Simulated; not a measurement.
# Band structure of Hf₂CO₂

A single layer of Hf₂CO₂ with a hexagonal cell, 4.6 Å from its lowest to its highest nuclei, with a = 3.261 Å in the plane. These bands were computed with PBE (a plane-wave cutoff of 420 eV and 6 × 6 × 1 k-points). Dots are the computed points. Zero is the top of the valence band.

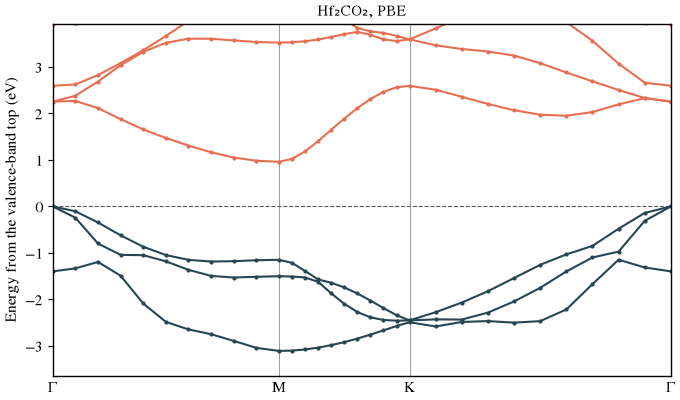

**Where on the path is the highest filled state?** At Γ.

**Where does the lowest empty state lie?** At M.

**Is the gap on this path direct, and how large is it?** Indirect, 0.96 eV; the smallest vertical gap is 2.11 eV.

Gaps from PBE tend to fall short of measured ones, often by a third or more. Spin–orbit coupling is left out.

The run (SCF and bands, PBE, Hf2CO2, 5 atoms, k-mesh 6×6×1, cutoff 420 eV) took 5.2 s on 4 threads of Arm Neoverse V1, shared host.
